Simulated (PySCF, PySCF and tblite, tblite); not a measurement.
# C5H10OS: a path driven as ring inversion, and NMR exchange

Aim: the barrier and rate of ring inversion in C5H10OS (`C[C@@H]1CC[S@@](=O)C1`), and what it does to NMR lines.

Computed with tblite 0.8.0 (tight binding) and PySCF 2.14.0 (DFT, with response routines of our own); each step states its level. Atoms count from 0 throughout.

### 1 The starting structure

17 atoms, charge 0, multiplicity 1; geometry from: force field or distance geometry start.

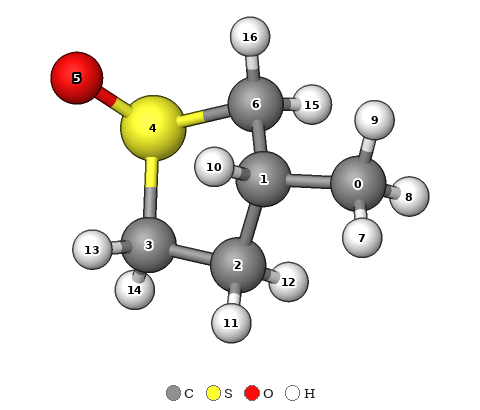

The starting geometry (carbon grey, sulfur yellow, oxygen red, hydrogen white), atoms numbered.

### 2 GFN2-xTB relaxation, start minimum

What the job is given:

```
{"job": {"xc": "GFN2-xTB", "basis": "xTB", "kind": "relax"}, "charge": 0, "multiplicity": 1}
C      2.029300    -0.303700    -0.014100
C      0.535700    -0.172000     0.305600
C     -0.335500    -0.831900    -0.738400
C     -1.769600    -0.457700    -0.369800
S     -1.746300     1.261700     0.250800
O     -2.286000     1.245100     1.642600
C      0.083200     1.279000     0.358500
H      2.326400    -1.348600    -0.048700
H      2.261900     0.150400    -0.980200
H      2.624400     0.194400     0.754700
H      0.349300    -0.653700     1.285700
H     -0.214700    -1.917600    -0.774300
H     -0.114100    -0.433100    -1.728700
H     -2.127200    -1.100900     0.450700
H     -2.459800    -0.532900    -1.205300
H      0.448900     1.847300    -0.484500
H      0.387200     1.786300     1.285500
```

Run with:

```
$ OMP_NUM_THREADS=1 python ens_run.py task.json out
```

The driver reads the study from task.json and runs its stages one after another.

What it wrote:

```text
step      E/eV     max force
  0    -628.84205    1.715
  1    -628.89784    0.673
  2    -628.90498    0.158
  3    -628.90680    0.115
  4    -628.90778    0.091
  5    -628.90862    0.095
  6    -628.90929    0.089
  7    -628.90975    0.069
  8    -628.91006    0.038
  9    -628.91028    0.043
 10    -628.91043    0.034
 11    -628.91053    0.025
 12    -628.91059    0.019
 13    -628.91065    0.020
 14    -628.91069    0.019
 15    -628.91071    0.015
 16    -628.91074    0.013
 17    -628.91076    0.014
 18    -628.91079    0.013
 19    -628.91080    0.011
 20    -628.91082    0.013
 21    -628.91085    0.016
 22    -628.91089    0.020
 23    -628.91093    0.018
 24    -628.91099    0.020
 25    -628.91107    0.024
 26    -628.91116    0.026
 27    -628.91124    0.023
 28    -628.91132    0.023
 29    -628.91138    0.022
 30    -628.91145    0.021
 31    -628.91153    0.027
 32    -628.91161    0.022
 33    -628.91168    0.021
 34    -628.91174    0.020
 35    -628.91180    0.018
 36    -628.91185    0.019
 37    -628.91189    0.017
 38    -628.91193    0.015
 39    -628.91198    0.022
 40    -628.91202    0.021
 41    -628.91205    0.012
 42    -628.91208    0.011
 43    -628.91210    0.012
 44    -628.91213    0.018
 45    -628.91215    0.014
 46    -628.91217    0.011
 47    -628.91219    0.011
 48    -628.91221    0.012
 49    -628.91223    0.013
 50    -628.91224    0.009
 51    -628.91225    0.006
 52    -628.91225    0.005
 53    -628.91226    0.005
 54    -628.91226    0.004
 55    -628.91226    0.004
 56    -628.91227    0.004
 57    -628.91227    0.005
 58    -628.91227    0.005
 59    -628.91227    0.005
 60    -628.91228    0.005
 61    -628.91228    0.005
 62    -628.91229    0.005
 63    -628.91229    0.005
 64    -628.91229    0.004
 65    -628.91229    0.004
 66    -628.91230    0.005
 67    -628.91230    0.004
 68    -628.91230    0.003
 69    -628.91230    0.002
```

Gain 0.070 eV; displacement 0.06 Å root mean square.

### 3 Relaxed scan, ring torsion 1 driven

What the job is given:

```
{"job": {"xc": "GFN2-xTB", "basis": "xTB", "coordinate": [["t", [1, 2, 3, 4], 1.0]], "kind": "drive"}, "charge": 0, "multiplicity": 1}
C      2.029399    -0.301949     0.002824
C      0.544073    -0.165533     0.314283
C     -0.346272    -0.831549    -0.735151
C     -1.775593    -0.459374    -0.390527
S     -1.767348     1.267925     0.320521
O     -2.203878     1.121542     1.710062
C      0.088175     1.283672     0.342725
H      2.317801    -1.350232    -0.015691
H      2.256932     0.135858    -0.967143
H      2.625174     0.205104     0.757847
H      0.337211    -0.615602     1.291158
H     -0.213013    -1.914246    -0.742993
H     -0.083628    -0.449709    -1.724621
H     -2.187655    -1.084487     0.399491
H     -2.441051    -0.471963    -1.250356
H      0.405920     1.817722    -0.552144
H      0.406753     1.824853     1.229808
```

What it wrote:

```text
point  coordinate     E/eV
  0     20.600     -628.89802
  1      7.100     -628.87366
  2     -6.500     -628.84780
  3    -20.200     -628.82611
  4    -34.100     -628.81837
```

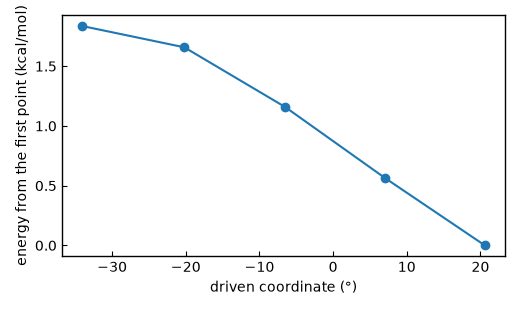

Energy along the scan.

### 4 Nudged elastic band, leg 1

Changed since step 3:

```diff
@@ -1,2 +1,2 @@
-{"job": {"xc": "GFN2-xTB", "basis": "xTB", "coordinate": [["t", [1, 2, 3, 4], 1.0]], "kind": "drive"}, "charge": 0, "multiplicity": 1}
+{"job": {"xc": "GFN2-xTB", "basis": "xTB", "kind": "neb"}, "charge": 0, "multiplicity": 1}
 C      2.029399    -0.301949     0.002824
```

What it wrote:

```text
image   E - E0 / eV
  0       0.0000
  1       0.0367
  2       0.0853
  3       0.0976
  4       0.0757
  5       0.0450
  6       0.0189
```

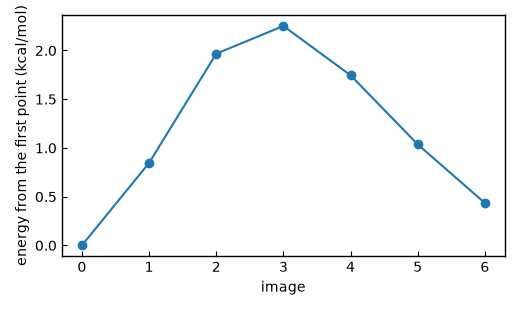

Energy along the band.

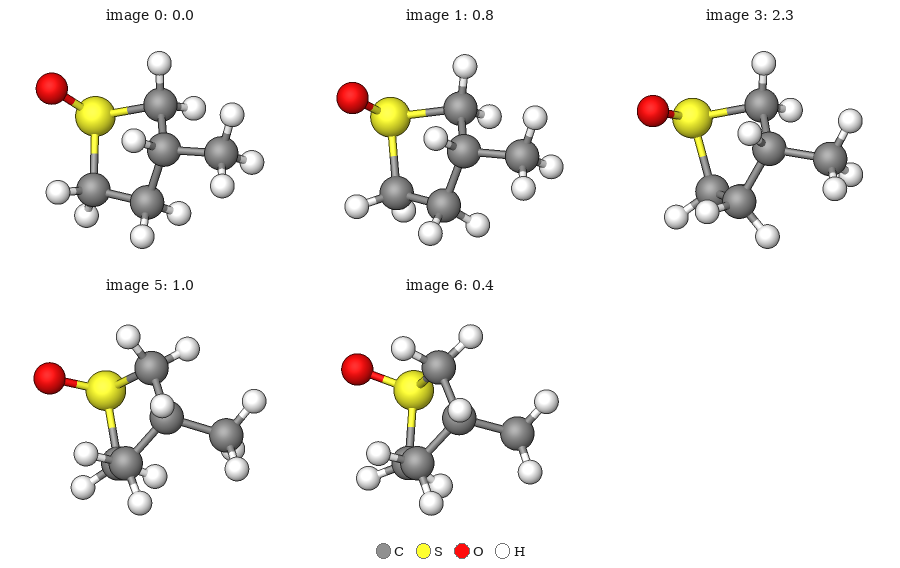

Images along the band, with energies in kcal/mol.

### 5 Saddle search, leg 1

What the job is given:

```
{"job": {"xc": "GFN2-xTB", "basis": "xTB", "kind": "saddle"}, "charge": 0, "multiplicity": 1}
C      1.958314    -0.155157    -0.255827
C      0.591532    -0.136007     0.419442
C     -0.431310    -1.047167    -0.299507
C     -1.643537    -0.219390    -0.694915
S     -1.813162     1.057162     0.631916
O     -2.046485     0.338869     1.883339
C      0.013092     1.273958     0.469233
H      2.371126    -1.161121    -0.244455
H      1.876938     0.176681    -1.289407
H      2.649639     0.503728     0.264493
H      0.703277    -0.483749     1.450014
H     -0.752121    -1.836936     0.380280
H      0.013696    -1.520221    -1.176546
H     -2.555572    -0.805989    -0.761619
H     -1.497604     0.335563    -1.620309
H      0.171790     1.820108    -0.459748
H      0.390389     1.859668     1.303618
```

What it wrote:

```text
step      E/eV     max force
  0    -628.81466   0.0355
  1    -628.81800   0.0670
  2    -628.81713   0.0272
  3    -628.81808   0.0347
  4    -628.81810   0.0081
  5    -628.81810   0.0014
lowest wavenumbers (cm-1): -60.9 123.4 241.5 272.3 303.8 331.7
```

Point group C1; 1 imaginary mode, 61i cm⁻¹, carried by C0, C2, O5, C6. Steps downhill from it reached both ends.

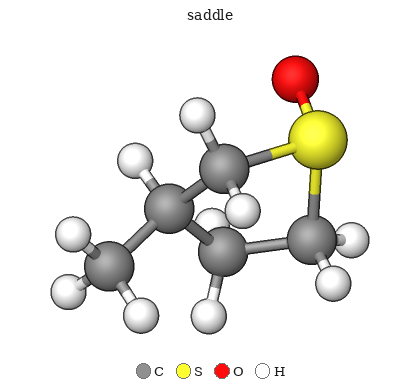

The saddle point.

### 6 Shieldings, start: BP86/pcSseg-1

What the job is given:

```
{"job": {"kind": "nmr", "xc": "BP86", "basis": "pcSseg-1", "pop": false}, "charge": 0, "multiplicity": 1}
C      2.029399    -0.301949     0.002824
C      0.544073    -0.165533     0.314283
C     -0.346272    -0.831549    -0.735151
C     -1.775593    -0.459374    -0.390527
S     -1.767348     1.267925     0.320521
O     -2.203878     1.121542     1.710062
C      0.088175     1.283672     0.342725
H      2.317801    -1.350232    -0.015691
H      2.256932     0.135858    -0.967143
H      2.625174     0.205104     0.757847
H      0.337211    -0.615602     1.291158
H     -0.213013    -1.914246    -0.742993
H     -0.083628    -0.449709    -1.724621
H     -2.187655    -1.084487     0.399491
H     -2.441051    -0.471963    -1.250356
H      0.405920     1.817722    -0.552144
H      0.406753     1.824853     1.229808
```

What it wrote:

```text
coarse grid: 14344 points
cycle   1  E = -669.6018791416  dE =  9.407e-01  |g| = 1.080e+00  |ddm| = 3.846e+00
cycle   2  E = -667.0580793244  dE =  2.544e+00  |g| = 3.279e+00  |ddm| = 7.186e+00
cycle   3  E = -669.7189300522  dE = -2.661e+00  |g| = 6.703e-01  |ddm| = 6.988e+00
cycle   4  E = -669.8213518459  dE = -1.024e-01  |g| = 2.907e-01  |ddm| = 1.093e+00
cycle   5  E = -669.8403557321  dE = -1.900e-02  |g| = 7.420e-02  |ddm| = 3.505e-01
cycle   6  E = -669.8415152931  dE = -1.160e-03  |g| = 2.920e-02  |ddm| = 9.933e-02
cycle   7  E = -669.8417085257  dE = -1.932e-04  |g| = 8.918e-03  |ddm| = 3.035e-02
cycle   8  E = -669.8417243266  dE = -1.580e-05  |g| = 3.102e-03  |ddm| = 1.191e-02
cycle   9  E = -669.8417263167  dE = -1.990e-06  |g| = 1.113e-03  |ddm| = 3.867e-03
final grid: 132720 points
cycle  10  E = -669.9199577802  dE = -5.301e-05  |g| = 1.071e-02  |ddm| = 3.918e-02
cycle  11  E = -669.9198015517  dE =  1.562e-04  |g| = 2.916e-02  |ddm| = 4.127e-02
cycle  12  E = -669.9199787251  dE = -1.772e-04  |g| = 3.145e-03  |ddm| = 3.503e-02
cycle  13  E = -669.9199808563  dE = -2.131e-06  |g| = 6.538e-04  |ddm| = 3.189e-03
cycle  14  E = -669.9199809725  dE = -1.162e-07  |g| = 1.398e-04  |ddm| = 1.272e-03
cycle  15  E = -669.9199809770  dE = -4.550e-09  |g| = 4.315e-05  |ddm| = 1.820e-04
cycle  16  E = -669.9199809774  dE = -4.131e-10  |g| = 1.183e-05  |ddm| = 4.879e-05
converged SCF energy = -669.9199809774

GIAO shielding tensors (ppm)
atom      isotropic    diamagn.    paramagn.     s11        s22        s33       span
  0 C      161.074     245.609     -84.535    144.190    155.252    183.779     39.589
  1 C      140.270     248.908    -108.638    111.248    146.637    162.926     51.678
  2 C      140.341     249.168    -108.827    108.084    143.015    169.925     61.841
  3 C      113.182     254.013    -140.830     60.908    113.647    164.993    104.085
  4 S       93.529    1052.068    -958.539    -29.541     70.058    240.069    269.610
  5 O      225.761     395.930    -170.169    -46.399    232.513    491.170    537.569
  6 C      111.475     254.852    -143.377     78.570    104.105    151.751     73.181
  7 H       30.087      29.398       0.689     25.397     27.786     37.078     11.681
  8 H       31.069      30.286       0.783     27.534     29.226     36.447      8.913
  9 H       30.248      29.237       1.011     25.674     27.896     37.174     11.500
 10 H       28.740      33.257      -4.517     25.198     28.308     32.715      7.517
 11 H       29.327      31.287      -1.960     24.573     27.861     35.547     10.974
 12 H       30.604      32.250      -1.646     26.296     30.101     35.413      9.117
 13 H       29.447      31.092      -1.645     26.140     27.767     34.434      8.294
 14 H       28.033      29.733      -1.700     25.139     27.204     31.756      6.618
 15 H       30.001      32.346      -2.345     26.455     29.870     33.678      7.222
 16 H       29.080      31.567      -2.487     26.265     27.279     33.697      7.432
```

Run time: 34 s. Hardware: 1 thread of Intel Xeon Platinum 8488C, shared host; peak memory 0.63 GiB.

Key values: HOMO -5.10 eV, LUMO -0.12 eV; dipole 3.92 D.

### 7 Shieldings, saddle of leg 1: BP86/pcSseg-1

What the job is given:

```
{"job": {"kind": "nmr", "xc": "BP86", "basis": "pcSseg-1", "pop": false}, "charge": 0, "multiplicity": 1}
C      1.959158    -0.149720    -0.265242
C      0.595951    -0.142842     0.419986
C     -0.427975    -1.051074    -0.300131
C     -1.647124    -0.230926    -0.691082
S     -1.813391     1.082984     0.599525
O     -2.095882     0.406321     1.864217
C      0.019396     1.267542     0.485539
H      2.380061    -1.152351    -0.261679
H      1.870575     0.185537    -1.296989
H      2.648718     0.512349     0.253747
H      0.719946    -0.503371     1.444905
H     -0.739110    -1.850343     0.372643
H      0.017906    -1.512084    -1.182998
H     -2.560888    -0.818334    -0.724952
H     -1.515283     0.294453    -1.635196
H      0.209686     1.832082    -0.426180
H      0.378256     1.829777     1.343886
```

What it wrote:

```text
coarse grid: 14344 points
cycle   1  E = -669.6023789180  dE =  9.443e-01  |g| = 1.074e+00  |ddm| = 3.854e+00
cycle   2  E = -667.3186287430  dE =  2.284e+00  |g| = 3.191e+00  |ddm| = 7.441e+00
cycle   3  E = -669.7354982752  dE = -2.417e+00  |g| = 6.226e-01  |ddm| = 7.202e+00
cycle   4  E = -669.8207346167  dE = -8.524e-02  |g| = 2.832e-01  |ddm| = 1.050e+00
cycle   5  E = -669.8388270286  dE = -1.809e-02  |g| = 6.779e-02  |ddm| = 3.558e-01
cycle   6  E = -669.8397993773  dE = -9.723e-04  |g| = 2.640e-02  |ddm| = 9.321e-02
cycle   7  E = -669.8399583405  dE = -1.590e-04  |g| = 7.562e-03  |ddm| = 2.722e-02
cycle   8  E = -669.8399699779  dE = -1.164e-05  |g| = 2.236e-03  |ddm| = 1.054e-02
cycle   9  E = -669.8399709853  dE = -1.007e-06  |g| = 8.386e-04  |ddm| = 2.809e-03
final grid: 132720 points
cycle  10  E = -669.9179984264  dE = -5.093e-05  |g| = 1.125e-02  |ddm| = 3.945e-02
cycle  11  E = -669.9178354962  dE =  1.629e-04  |g| = 2.998e-02  |ddm| = 4.474e-02
cycle  12  E = -669.9180211014  dE = -1.856e-04  |g| = 3.372e-03  |ddm| = 3.774e-02
cycle  13  E = -669.9180237685  dE = -2.667e-06  |g| = 6.441e-04  |ddm| = 3.630e-03
cycle  14  E = -669.9180237844  dE = -1.584e-08  |g| = 1.545e-04  |ddm| = 1.258e-03
cycle  15  E = -669.9180238132  dE = -2.884e-08  |g| = 4.686e-05  |ddm| = 1.959e-04
cycle  16  E = -669.9180238359  dE = -2.267e-08  |g| = 1.274e-05  |ddm| = 5.350e-05
cycle  17  E = -669.9180237903  dE =  4.554e-08  |g| = 3.736e-06  |ddm| = 1.536e-05
cycle  18  E = -669.9180238359  dE = -4.559e-08  |g| = 1.393e-06  |ddm| = 5.584e-06
cycle  19  E = -669.9180238359  dE = -2.274e-13  |g| = 2.966e-07  |ddm| = 1.844e-06
converged SCF energy = -669.9180238359

GIAO shielding tensors (ppm)
atom      isotropic    diamagn.    paramagn.     s11        s22        s33       span
  0 C      158.504     246.504     -88.000    144.915    151.116    179.481     34.566
  1 C      143.908     247.921    -104.013    106.107    155.415    170.203     64.095
  2 C      145.792     248.662    -102.871    104.798    149.634    182.943     78.145
  3 C      120.962     255.336    -134.374     88.764    108.223    165.899     77.134
  4 S       92.959    1052.402    -959.442    -51.773     68.782    261.869    313.641
  5 O      249.425     398.463    -149.037     -7.968    270.904    485.339    493.307
  6 C      112.102     254.817    -142.715     78.371    101.971    155.965     77.593
  7 H       30.036      29.583       0.452     25.485     27.648     36.975     11.490
  8 H       30.945      30.854       0.091     27.407     29.435     35.993      8.586
  9 H       30.436      29.387       1.048     25.681     28.176     37.449     11.767
 10 H       28.369      32.540      -4.171     25.030     26.555     33.524      8.494
 11 H       28.519      31.257      -2.738     24.450     26.597     34.510     10.060
 12 H       29.941      31.799      -1.857     24.958     29.904     34.961     10.003
 13 H       28.873      29.970      -1.097     24.828     27.343     34.446      9.618
 14 H       29.503      31.766      -2.264     25.614     28.025     34.869      9.255
 15 H       30.052      32.507      -2.455     26.472     29.325     34.360      7.888
 16 H       28.732      31.200      -2.468     25.397     27.425     33.373      7.976
```

Run time: 46 s. Hardware: 1 thread of Intel Xeon Platinum 8488C, shared host; peak memory 0.64 GiB.

Key values: HOMO -5.24 eV, LUMO -0.18 eV; dipole 3.65 D.

The fields below are evaluated on a grid from the run's orbitals.

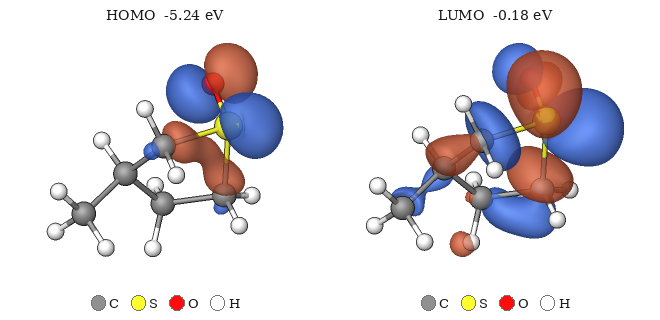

BP86/pcSseg-1 orbitals near the gap, drawn at the value that encloses 70 % of each; the two colours are the two signs.

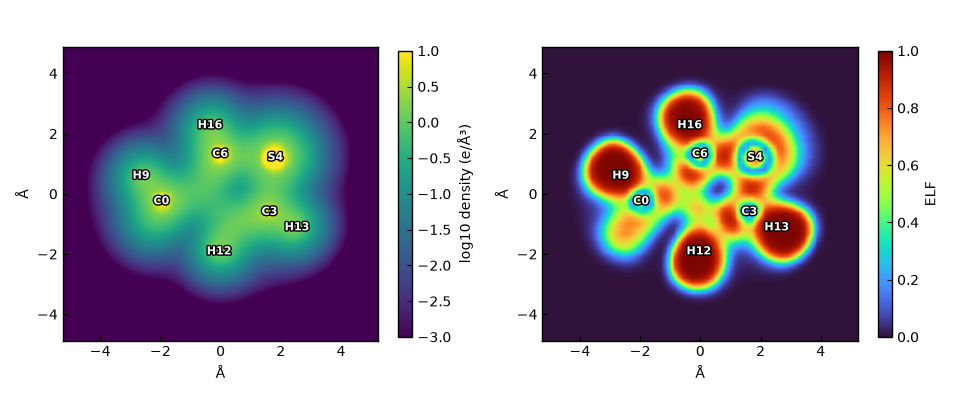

Density (left) and ELF (right) in a plane through or near 8 of the atoms.

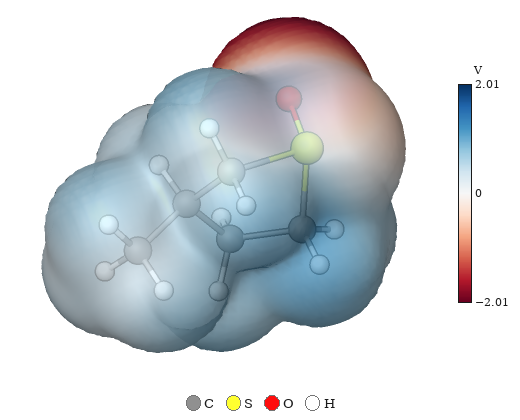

Electrostatic potential on the surface of density 0.002 e/bohr³; red is low, blue high. It runs from -2.01 V near O5 to 1.12 V near H14.

### 8 Shieldings, end: BP86/pcSseg-1

What the job is given:

```
{"job": {"kind": "nmr", "xc": "BP86", "basis": "pcSseg-1", "pop": false}, "charge": 0, "multiplicity": 1}
C      1.663208     0.105559    -0.718283
C      0.763899    -0.215871     0.472433
C     -0.360187    -1.186888     0.102071
C     -1.349959    -0.422303    -0.757828
S     -1.405313     1.333832    -0.135230
O     -2.564764     1.433714     0.753036
C      0.058310     1.031375     0.974840
H      2.087110    -0.806260    -1.132810
H      1.107146     0.617340    -1.499432
H      2.482418     0.749892    -0.407260
H      1.378775    -0.647323     1.269715
H     -0.855073    -1.524935     1.014784
H      0.025805    -2.063631    -0.420039
H     -2.362174    -0.814048    -0.702447
H     -1.036657    -0.373469    -1.798592
H      0.692324     1.914840     0.954427
H     -0.358097     0.903280     1.972574
```

What it wrote:

```text
coarse grid: 14344 points
cycle   1  E = -669.6006207704  dE =  9.423e-01  |g| = 1.077e+00  |ddm| = 3.827e+00
cycle   2  E = -667.0963927896  dE =  2.504e+00  |g| = 3.252e+00  |ddm| = 7.018e+00
cycle   3  E = -669.7136321588  dE = -2.617e+00  |g| = 6.812e-01  |ddm| = 6.827e+00
cycle   4  E = -669.8196370937  dE = -1.060e-01  |g| = 2.857e-01  |ddm| = 1.068e+00
cycle   5  E = -669.8379079371  dE = -1.827e-02  |g| = 7.074e-02  |ddm| = 3.274e-01
cycle   6  E = -669.8389108739  dE = -1.003e-03  |g| = 2.957e-02  |ddm| = 9.476e-02
cycle   7  E = -669.8391189722  dE = -2.081e-04  |g| = 8.480e-03  |ddm| = 3.203e-02
cycle   8  E = -669.8391347730  dE = -1.580e-05  |g| = 1.987e-03  |ddm| = 9.683e-03
cycle   9  E = -669.8391355208  dE = -7.478e-07  |g| = 7.959e-04  |ddm| = 1.738e-03
final grid: 132720 points
cycle  10  E = -669.9173257985  dE = -4.937e-05  |g| = 1.080e-02  |ddm| = 3.831e-02
cycle  11  E = -669.9171730910  dE =  1.527e-04  |g| = 2.882e-02  |ddm| = 4.012e-02
cycle  12  E = -669.9173467130  dE = -1.736e-04  |g| = 3.606e-03  |ddm| = 3.445e-02
cycle  13  E = -669.9173495514  dE = -2.838e-06  |g| = 6.474e-04  |ddm| = 3.553e-03
cycle  14  E = -669.9173496401  dE = -8.868e-08  |g| = 1.538e-04  |ddm| = 1.237e-03
cycle  15  E = -669.9173496731  dE = -3.303e-08  |g| = 4.678e-05  |ddm| = 1.741e-04
cycle  16  E = -669.9173496736  dE = -4.982e-10  |g| = 1.193e-05  |ddm| = 5.650e-05
converged SCF energy = -669.9173496736

GIAO shielding tensors (ppm)
atom      isotropic    diamagn.    paramagn.     s11        s22        s33       span
  0 C      159.176     248.433     -89.257    135.433    157.833    184.264     48.831
  1 C      139.117     247.659    -108.542    111.871    147.656    157.823     45.952
  2 C      144.043     248.590    -104.548    117.165    144.049    170.913     53.748
  3 C      121.922     254.874    -132.952     72.828    119.656    173.283    100.455
  4 S      100.274    1051.856    -951.582    -34.237     80.430    254.629    288.867
  5 O      246.235     394.080    -147.845    -28.207    262.808    504.104    532.311
  6 C      106.739     254.114    -147.374     55.147    116.024    149.047     93.900
  7 H       30.942      30.146       0.795     26.453     28.320     38.051     11.598
  8 H       31.158      30.931       0.227     26.721     31.276     35.477      8.757
  9 H       30.641      29.762       0.879     26.532     28.236     37.154     10.621
 10 H       28.824      31.534      -2.710     25.076     26.317     35.080     10.004
 11 H       28.804      31.511      -2.706     24.706     26.858     34.849     10.143
 12 H       29.628      31.148      -1.520     25.424     27.512     35.949     10.525
 13 H       29.222      30.355      -1.133     25.977     27.466     34.221      8.244
 14 H       28.739      31.459      -2.720     25.500     28.033     32.684      7.184
 15 H       28.226      31.259      -3.033     25.926     28.040     30.711      4.786
 16 H       29.426      31.723      -2.297     26.470     27.364     34.444      7.974
```

Run time: 34 s. Hardware: 1 thread of Intel Xeon Platinum 8488C, shared host; peak memory 0.64 GiB.

Key values: HOMO -5.08 eV, LUMO -0.16 eV; dipole 4.07 D.

(Part 1 of 2 ends here.)
